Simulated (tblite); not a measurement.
**Geometry relaxation of C₄H₁₅F₃Si₄ (part 1 of 2)**

The run: geometry relaxation of C₄H₁₅F₃Si₄. Method and program: GFN2-xTB geometry optimisation, gas phase (tblite 0.8.0).

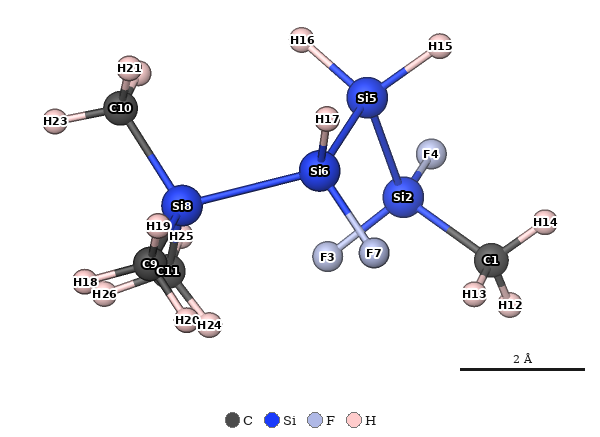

The starting structure (ball-and-stick view, seen at a tilt; atoms are numbered from 1 in the order of the input).

### Summary

| quantity | value |
| --- | --- |
| outcome | converged |
| total energy | −1019.8608 eV |
| hardware | 1 CPU thread, shared host |
| wall time | 7 s |
| peak memory | 0.2 GiB |

### Input
```
{"job": {"xc": "GFN2-xTB", "basis": "xTB", "kind": "relax"}, "charge": 0, "multiplicity": 1}
C      3.897100    -0.230200    -0.568800
Si     2.757000     1.164700    -0.131700
F      1.886200     1.532300    -1.402600
F      3.665700     2.440600     0.244500
Si     1.413100     0.605800     1.654100
Si     0.095000    -1.092300     0.868300
F      0.945200    -2.056200    -0.094200
Si    -1.741400    -0.265100    -0.259800
C     -2.743600    -1.740100    -0.835200
C     -2.749900     0.766400     0.923700
C     -1.201700     0.741900    -1.722200
H      4.558500     0.060100    -1.378400
H      3.329100    -1.107300    -0.894500
H      4.514300    -0.529800     0.278300
H      2.226000     0.156400     2.813100
H      0.565300     1.746700     2.127800
H     -0.399800    -1.898400     2.017700
H     -3.645300    -1.412200    -1.372000
H     -3.072400    -2.346800     0.016500
H     -2.162800    -2.369500    -1.507200
H     -3.055600     0.192700     1.798800
H     -2.175200     1.635100     1.271000
H     -3.645700     1.149800     0.445700
H     -0.517200     0.176800    -2.362300
H     -0.695400     1.665600    -1.396500
H     -2.067500     1.035700    -2.326300
```

The first line tells a small driver script what to run in tblite; the rest is the geometry in Å.

Launch command:
```bash
OMP_NUM_THREADS=1 python <driver script> task.json out
```

### Log
```
step      E/eV     max force
  0   -1019.42677    1.591
  1   -1019.53673    0.517
  2   -1019.56789    0.425
  3   -1019.59977    0.482
  4   -1019.64242    0.623
  5   -1019.68819    0.684
  6   -1019.72342    0.467
  7   -1019.74387    0.343
  8   -1019.75692    0.254
  9   -1019.76361    0.158
 10   -1019.76772    0.143
 11   -1019.77060    0.127
 12   -1019.77322    0.144
 13   -1019.77632    0.138
 14   -1019.77962    0.148
 15   -1019.78223    0.140
 16   -1019.78410    0.103
 17   -1019.78596    0.131
 18   -1019.78839    0.144
 19   -1019.79136    0.136
 20   -1019.79438    0.133
 21   -1019.79710    0.140
 22   -1019.79978    0.135
 23   -1019.80260    0.134
 24   -1019.80523    0.126
 25   -1019.80746    0.157
 26   -1019.80925    0.132
 27   -1019.81068    0.092
 28   -1019.81191    0.086
 29   -1019.81305    0.081
 30   -1019.81417    0.113
 31   -1019.81524    0.102
 32   -1019.81614    0.062
 33   -1019.81690    0.092
 34   -1019.81777    0.112
 35   -1019.81899    0.114
 36   -1019.82038    0.086
 37   -1019.82142    0.054
 38   -1019.82196    0.053
 39   -1019.82233    0.045
 40   -1019.82280    0.059
 41   -1019.82343    0.063
 42   -1019.82415    0.065
 43   -1019.82487    0.060
 44   -1019.82554    0.053
 45   -1019.82616    0.064
 46   -1019.82666    0.058
 47   -1019.82709    0.066
 48   -1019.82754    0.075
 49   -1019.82810    0.063
 50   -1019.82876    0.062
 51   -1019.82936    0.048
 52   -1019.82981    0.052
 53   -1019.83021    0.058
 54   -1019.83067    0.067
 55   -1019.83122    0.069
 56   -1019.83177    0.055
 57   -1019.83223    0.044
 58   -1019.83262    0.049
 59   -1019.83294    0.053
 60   -1019.83318    0.036
 61   -1019.83318    0.036
 62   -1019.83327    0.024
 63   -1019.83346    0.029
 64   -1019.83352    0.031
 65   -1019.83370    0.025
 66   -1019.83377    0.015
 67   -1019.83382    0.018
 68   -1019.83387    0.022
 69   -1019.83394    0.024
 70   -1019.83402    0.023
 71   -1019.83410    0.019
 72   -1019.83418    0.022
 73   -1019.83427    0.029
 74   -1019.83436    0.029
 75   -1019.83445    0.019
 76   -1019.83451    0.017
 77   -1019.83456    0.018
 78   -1019.83463    0.024
 79   -1019.83471    0.021
 80   -1019.83478    0.014
 81   -1019.83482    0.015
 82   -1019.83485    0.016
 83   -1019.83489    0.018
 84   -1019.83495    0.021
 85   -1019.83501    0.018
 86   -1019.83507    0.017
 87   -1019.83513    0.023
 88   -1019.83519    0.022
 89   -1019.83525    0.021
 90   -1019.83529    0.011
 91   -1019.83532    0.014
 92   -1019.83535    0.016
 93   -1019.83539    0.016
 94   -1019.83542    0.013
 95   -1019.83546    0.014
 96   -1019.83550    0.017
 97   -1019.83555    0.019
 98   -1019.83560    0.018
 99   -1019.83563    0.017
100   -1019.83567    0.016
101   -1019.83571    0.025
102   -1019.83577    0.032
103   -1019.83584    0.029
104   -1019.83590    0.016
105   -1019.83594    0.016
106   -1019.83599    0.022
107   -1019.83607    0.039
108   -1019.83619    0.048
109   -1019.83630    0.037
110   -1019.83636    0.016
111   -1019.83640    0.021
112   -1019.83645    0.024
113   -1019.83652    0.030
114   -1019.83659    0.032
115   -1019.83664    0.022
116   -1019.83668    0.013
117   -1019.83672    0.020
118   -1019.83677    0.024
119   -1019.83682    0.021
120   -1019.83687    0.020
121   -1019.83691    0.021
122   -1019.83697    0.023
123   -1019.83703    0.028
124   -1019.83709    0.026
125   -1019.83713    0.016
126   -1019.83716    0.011
127   -1019.83718    0.009
128   -1019.83719    0.010
129   -1019.83721    0.010
130   -1019.83724    0.013
131   -1019.83727    0.016
132   -1019.83731    0.016
133   -1019.83735    0.014
134   -1019.83739    0.012
135   -1019.83742    0.011
136   -1019.83743    0.009
137   -1019.83745    0.009
138   -1019.83746    0.009
139   -1019.83748    0.012
140   -1019.83751    0.019
141   -1019.83756    0.020
142   -1019.83760    0.014
143   -1019.83763    0.014
144   -1019.83765    0.011
145   -1019.83767    0.013
146   -1019.83771    0.014
147   -1019.83775    0.013
148   -1019.83778    0.016
149   -1019.83781    0.011
150   -1019.83785    0.016
151   -1019.83788    0.016
152   -1019.83793    0.018
153   -1019.83799    0.022
154   -1019.83806    0.021
155   -1019.83813    0.025
156   -1019.83822    0.028
157   -1019.83833    0.030
158   -1019.83845    0.027
159   -1019.83854    0.018
160   -1019.83860    0.016
161   -1019.83866    0.026
162   -1019.83874    0.034
163   -1019.83884    0.033
164   -1019.83893    0.020
165   -1019.83900    0.017
166   -1019.83906    0.016
167   -1019.83912    0.023
168   -1019.83919    0.026
169   -1019.83932    0.021
170   -1019.83943    0.024
171   -1019.83956    0.024
172   -1019.83970    0.026
173   -1019.83984    0.029
174   -1019.83994    0.020
175   -1019.84002    0.018
176   -1019.84009    0.020
177   -1019.84018    0.025
178   -1019.84026    0.021
179   -1019.84035    0.020
180   -1019.84045    0.019
181   -1019.84057    0.027
182   -1019.84069    0.027
183   -1019.84081    0.022
184   -1019.84092    0.027
185   -1019.84109    0.033
186   -1019.84137    0.047
187   -1019.84176    0.054
188   -1019.84212    0.039
189   -1019.84234    0.030
190   -1019.84248    0.029
191   -1019.84262    0.034
192   -1019.84258    0.058
193   -1019.84295    0.035
194   -1019.84313    0.029
195   -1019.84354    0.041
196   -1019.84378    0.053
197   -1019.84406    0.050
198   -1019.84423    0.026
199   -1019.84439    0.042
200   -1019.84459    0.039
201   -1019.84491    0.038
202   -1019.84519    0.045
203   -1019.84553    0.045
204   -1019.84583    0.034
205   -1019.84618    0.038
206   -1019.84655    0.053
207   -1019.84694    0.049
208   -1019.84708    0.048
209   -1019.84746    0.058
210   -1019.84786    0.041
211   -1019.84835    0.027
212   -1019.84881    0.036
213   -1019.84922    0.035
214   -1019.84962    0.037
215   -1019.84998    0.038
216   -1019.85032    0.033
217   -1019.85060    0.040
218   -1019.85082    0.029
219   -1019.85108    0.035
220   -1019.85133    0.032
221   -1019.85149    0.031
222   -1019.85174    0.025
223   -1019.85188    0.022
224   -1019.85200    0.023
225   -1019.85211    0.028
226   -1019.85225    0.025
227   -1019.85241    0.025
228   -1019.85258    0.038
229   -1019.85278    0.041
230   -1019.85300    0.030
231   -1019.85324    0.033
232   -1019.85348    0.034
233   -1019.85377    0.045
234   -1019.85414    0.044
235   -1019.85449    0.036
236   -1019.85482    0.036
237   -1019.85519    0.057
238   -1019.85560    0.068
239   -1019.85603    0.061
240   -1019.85636    0.045
241   -1019.85658    0.055
242   -1019.85692    0.045
243   -1019.85734    0.029
244   -1019.85764    0.032
245   -1019.85798    0.032
246   -1019.85818    0.025
247   -1019.85833    0.022
248   -1019.85846    0.024
249   -1019.85860    0.025
250   -1019.85874    0.022
251   -1019.85886    0.022
252   -1019.85894    0.019
253   -1019.85902    0.019
254   -1019.85910    0.018
255   -1019.85917    0.021
256   -1019.85925    0.025
257   -1019.85933    0.025
258   -1019.85944    0.023
259   -1019.85953    0.018
260   -1019.85960    0.018
261   -1019.85966    0.017
262   -1019.85972    0.021
263   -1019.85979    0.026
264   -1019.85987    0.022
265   -1019.85993    0.013
266   -1019.85999    0.014
267   -1019.86004    0.019
268   -1019.86010    0.024
269   -1019.86016    0.021
270   -1019.86021    0.014
271   -1019.86025    0.015
272   -1019.86030    0.015
273   -1019.86035    0.016
274   -1019.86040    0.015
275   -1019.86044    0.013
276   -1019.86047    0.012
277   -1019.86049    0.012
278   -1019.86052    0.011
279   -1019.86054    0.012
280   -1019.86055    0.008
281   -1019.86056    0.009
282   -1019.86057    0.008
283   -1019.86058    0.011
284   -1019.86060    0.012
285   -1019.86061    0.009
286   -1019.86062    0.008
287   -1019.86063    0.007
288   -1019.86065    0.008
289   -1019.86066    0.007
290   -1019.86068    0.009
291   -1019.86069    0.009
292   -1019.86071    0.009
293   -1019.86072    0.008
294   -1019.86073    0.009
295   -1019.86074    0.009
296   -1019.86075    0.007
297   -1019.86076    0.006
298   -1019.86076    0.005
299   -1019.86077    0.005
300   -1019.86078    0.007
301   -1019.86078    0.010
302   -1019.86079    0.009
303   -1019.86080    0.007
304   -1019.86081    0.007
305   -1019.86081    0.008
306   -1019.86082    0.008
307   -1019.86083    0.006
308   -1019.86083    0.004
309   -1019.86083    0.004
310   -1019.86084    0.006
311   -1019.86084    0.005
312   -1019.86084    0.005
313   -1019.86084    0.004
314   -1019.86085    0.004
```

### Trajectory as extended XYZ (Å, eV, eV/Å), 12 frames, from step=0 to step=314
```
26
Properties=species:S:1:pos:R:3:forces:R:3 step=0 energy=-1019.42677
C     3.8971   -0.2302   -0.5688    0.3170  -0.5860  -0.2960
Si    2.7570    1.1647   -0.1317   -0.0460  -0.0430   1.5900
F     1.8862    1.5323   -1.4026   -0.2060   0.4500  -0.6570
F     3.6657    2.4406    0.2445   -0.0400   0.1880  -0.3570
Si    1.4131    0.6058    1.6541    0.2280   0.2770   0.1600
Si    0.0950   -1.0923    0.8683   -0.9170   0.3820   0.8660
F     0.9452   -2.0562   -0.0942    0.3030  -0.4310  -0.1790
Si   -1.7414   -0.2651   -0.2598    0.5910  -0.7760   0.4180
C    -2.7436   -1.7401   -0.8352   -0.8500  -0.4030  -0.2410
C    -2.7499    0.7664    0.9237   -0.2440   0.6670   0.5740
C    -1.2017    0.7419   -1.7222    0.2120   0.8680  -0.7940
H     4.5585    0.0601   -1.3784    0.1570  -0.1260  -0.1030
H     3.3291   -1.1073   -0.8945    0.2090   0.1830   0.0680
H     4.5143   -0.5298    0.2783   -0.0820   0.0370  -0.1400
H     2.2260    0.1564    2.8131   -0.0760   0.2490  -0.1350
H     0.5653    1.7467    2.1278    0.2710  -0.3410  -0.0750
H    -0.3998   -1.8984    2.0177    0.3000  -0.1640  -0.3330
H    -3.6453   -1.4122   -1.3720    0.2350  -0.2620   0.1150
H    -3.0724   -2.3468    0.0165    0.0950   0.0900  -0.3230
H    -2.1628   -2.3695   -1.5072   -0.1400  -0.0080   0.0910
H    -3.0556    0.1927    1.7988    0.0290   0.1450  -0.1050
H    -2.1752    1.6351    1.2710   -0.2300  -0.2870  -0.0290
H    -3.6457    1.1498    0.4457   -0.0770   0.0250   0.0640
H    -0.5172    0.1768   -2.3623   -0.1630   0.2760   0.1130
H    -0.6954    1.6656   -1.3965   -0.1830  -0.4210  -0.3040
H    -2.0675    1.0357   -2.3263    0.3090   0.0090   0.0120
26
Properties=species:S:1:pos:R:3:forces:R:3 step=28 energy=-1019.81191
C     4.0199   -0.2305   -0.6201    0.0410  -0.0280  -0.0280
Si    2.8929    1.1436    0.0117   -0.0010  -0.0090  -0.0450
F     1.9642    1.6076   -1.2262    0.0270   0.0390  -0.0070
F     3.7779    2.4847    0.1535   -0.0190  -0.0080   0.0130
Si    1.4936    0.6112    1.7533   -0.0160  -0.0060   0.0040
Si    0.0183   -1.0436    1.0181    0.0570   0.0060  -0.0020
F     0.9513   -1.9781    0.0457   -0.0190   0.0260   0.0270
Si   -1.8119   -0.3469   -0.2541   -0.0010   0.0030  -0.0130
C    -2.8864   -1.7928   -0.9033   -0.0010   0.0150   0.0060
C    -2.8379    0.7770    0.8999   -0.0170   0.0030  -0.0070
C    -1.2487    0.7191   -1.7344   -0.0130  -0.0090  -0.0020
H     4.6268    0.0906   -1.4609    0.0330   0.0620  -0.0500
H     3.4341   -1.0816   -0.9502   -0.0490  -0.0350   0.0030
H     4.6930   -0.5838    0.1535    0.0390  -0.0040   0.0430
H     2.3454    0.3156    2.9231   -0.0690  -0.0260   0.0050
H     0.6927    1.7770    2.1796    0.0320  -0.0230   0.0090
H    -0.2968   -2.0474    2.0428    0.0120  -0.0090   0.0390
H    -3.7569   -1.4381   -1.4481   -0.0150   0.0260  -0.0160
H    -3.2457   -2.4198   -0.0925    0.0130   0.0010   0.0250
H    -2.3169   -2.4268   -1.5771    0.0100   0.0040   0.0110
H    -3.1725    0.2538    1.7897   -0.0170  -0.0290   0.0090
H    -2.2490    1.6284    1.2267    0.0120   0.0210   0.0150
H    -3.7178    1.1695    0.4024   -0.0430  -0.0040  -0.0270
H    -0.5648    0.1812   -2.3834    0.0120  -0.0180   0.0040
H    -0.7355    1.6151   -1.3991    0.0230   0.0000   0.0010
H    -2.0903    1.0377   -2.3425   -0.0300   0.0020  -0.0150
26
Properties=species:S:1:pos:R:3:forces:R:3 step=57 energy=-1019.83223
C     4.1224   -0.2032   -0.6829    0.0090  -0.0090  -0.0190
Si    2.9764    1.1146    0.0355    0.0140   0.0010  -0.0040
F     2.0995    1.6926   -1.1922   -0.0120   0.0050  -0.0120
F     3.8631    2.4329    0.3125    0.0200   0.0040   0.0040
Si    1.5232    0.5935    1.7377   -0.0070  -0.0280   0.0040
Si   -0.0163   -1.0132    1.0439    0.0090   0.0260   0.0260
F     0.8839   -1.9744    0.0685   -0.0090  -0.0070   0.0030
Si   -1.8560   -0.3323   -0.2274    0.0230   0.0260   0.0050
C    -2.9260   -1.7794   -0.8766    0.0110   0.0220   0.0170
C    -2.9529    0.7721    0.8809    0.0060  -0.0100  -0.0080
C    -1.2566    0.6793   -1.7336    0.0040   0.0040  -0.0050
H     4.6538    0.1785   -1.5515    0.0160  -0.0060  -0.0110
H     3.5557   -1.0743   -0.9981   -0.0080   0.0010  -0.0020
H     4.8623   -0.5405    0.0369   -0.0070   0.0260   0.0100
H     2.3166    0.2265    2.9257   -0.0050  -0.0090   0.0070
H     0.7984    1.8042    2.1677   -0.0170  -0.0080   0.0090
H    -0.3054   -1.9852    2.1100   -0.0040   0.0130  -0.0210
H    -3.7828   -1.4144   -1.4388    0.0130  -0.0420  -0.0030
H    -3.3031   -2.3886   -0.0596   -0.0010  -0.0080  -0.0250
H    -2.3477   -2.4257   -1.5314   -0.0370  -0.0010   0.0140
H    -3.3175    0.2260    1.7466   -0.0070   0.0140  -0.0180
H    -2.4094    1.6383    1.2481   -0.0140  -0.0170  -0.0270
H    -3.8191    1.1349    0.3351    0.0130   0.0110   0.0270
H    -0.6059    0.0837   -2.3680   -0.0060   0.0020   0.0030
H    -0.6913    1.5569   -1.4326   -0.0100  -0.0110   0.0100
H    -2.0861    1.0199   -2.3482    0.0060   0.0010   0.0130
26
Properties=species:S:1:pos:R:3:forces:R:3 step=85 energy=-1019.83501
C     4.1307   -0.1915   -0.6929    0.0040  -0.0050  -0.0060
Si    2.9852    1.1226    0.0338    0.0030   0.0000   0.0000
F     2.1059    1.7240   -1.1812    0.0010  -0.0050  -0.0040
F     3.8881    2.4276    0.3224   -0.0010   0.0080   0.0110
Si    1.5324    0.5773    1.7316   -0.0020   0.0060   0.0130
Si   -0.0245   -1.0096    1.0423   -0.0080  -0.0130   0.0090
F     0.8594   -1.9975    0.0789   -0.0010   0.0000  -0.0030
Si   -1.8644   -0.3348   -0.2311    0.0020   0.0020   0.0050
C    -2.9251   -1.7962   -0.8658    0.0050   0.0060   0.0050
C    -2.9601    0.7831    0.8638    0.0050  -0.0050  -0.0040
C    -1.2617    0.6842   -1.7299    0.0010  -0.0050   0.0060
H     4.6574    0.1868   -1.5661    0.0010  -0.0010  -0.0080
H     3.5694   -1.0696   -0.9978   -0.0080  -0.0010  -0.0070
H     4.8758   -0.5160    0.0274    0.0020   0.0090   0.0050
H     2.3242    0.1879    2.9138    0.0010  -0.0010  -0.0010
H     0.8014    1.7769    2.1854    0.0070  -0.0070   0.0000
H    -0.3325   -1.9667    2.1156   -0.0010   0.0060  -0.0030
H    -3.7802   -1.4525   -1.4430    0.0080  -0.0080  -0.0010
H    -3.3051   -2.3952   -0.0427    0.0000   0.0040  -0.0020
H    -2.3399   -2.4532   -1.5030   -0.0070   0.0030   0.0020
H    -3.3339    0.2503    1.7332   -0.0060   0.0030  -0.0100
H    -2.4071    1.6460    1.2234   -0.0100   0.0000  -0.0080
H    -3.8197    1.1531    0.3131    0.0050   0.0020   0.0130
H    -0.6193    0.0916   -2.3750   -0.0080   0.0020  -0.0060
H    -0.6867    1.5503   -1.4143   -0.0040   0.0000  -0.0080
H    -2.0907    1.0438   -2.3338    0.0100  -0.0010   0.0010
```

Hardware used: one thread of Intel Xeon at 2.8 GHz. The machine was shared with other jobs.
